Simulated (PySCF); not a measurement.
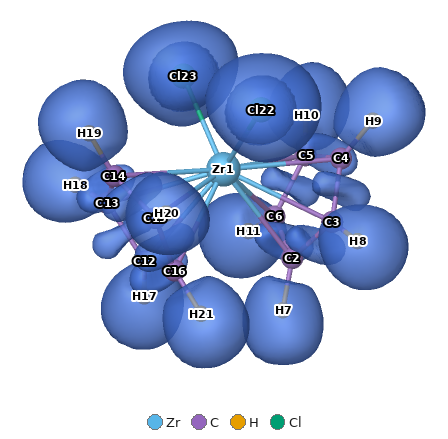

*C10H10Cl2Zr (SMILES [Cl][Zr+2]12345678([Cl])(<-[cH]9[cH]->1[cH]->2[cH-]->3[cH]->49)<-[cH]1[cH]->5[cH]->6[cH-]->7[cH]->81). Isosurface of the ELF at 0.8 (blue), seen at a tilt. Core shells and regions of very low density are left out.*

Geometry: GFN2-xTB; core potentials replace the inner electrons of Zr.

These are results of PySCF, PBE/pcJ-1 Zr:def2-TZVP, SCF density, gas phase, scalar-relativistic, not measurements.

Input

```
{"job": {"xc": "PBE", "basis": {"default": "pcJ-1", "Zr": "def2-TZVP"}, "rel": "ecp", "pop": false, "kind": "hnmr"}, "charge": 0, "multiplicity": 1}
Zr     0.693470    -0.001020     0.000660
C     -1.317930     0.187420     1.448500
C     -0.403830     1.182350     1.866530
C      0.719930     0.528400     2.431550
C      0.508830    -0.862350     2.341020
C     -0.741350    -1.078890     1.712450
H     -2.334810     0.362460     1.119890
H     -0.586910     2.251180     1.884430
H      1.552850     1.013960     2.926920
H      1.147740    -1.630090     2.760350
H     -1.233810    -2.038870     1.605410
C     -1.172060    -0.618460    -1.528700
C      0.010410    -1.163720    -2.076360
C      0.848260    -0.090320    -2.464140
C      0.178290     1.117770    -2.163250
C     -1.065090     0.794800    -1.575710
H     -2.059520    -1.180300    -1.262220
H      0.198870    -2.213730    -2.266880
H      1.796360    -0.179970    -2.983290
H      0.517200     2.112610    -2.427780
H     -1.855880     1.501570    -1.352850
Cl     2.295610     1.690940     0.013500
Cl     2.303370    -1.685720    -0.010020
```

Launched as:

```sh
OMP_NUM_THREADS=2 python heavy_run.py task.json out
```

Describe the localisation domains.

Answer. At this value the surface marks out ten regions between bonded C–C atoms (shared pairs), ten regions around hydrogen nuclei and two regions wrapped around Cl (the valence shell of each). Along the contacts the grid gives the following. C–C (1.41 Å): the ELF peaks at about 0.95 between the atoms; a covalent bond. Zr–Cl (2.33 Å): the ELF peaks at about 0.85 in the valence shell of Cl, 0.8 Å from its nucleus, and is about 0.35 at the midpoint.

The PBE/pcJ-1 Zr:def2-TZVP NMR shielding run behind this (23 atoms in its input) needed 3.3 min on 2 threads of Arm Neoverse V1, with a peak memory of 2.7 GiB. The host was shared, so the time is rough.
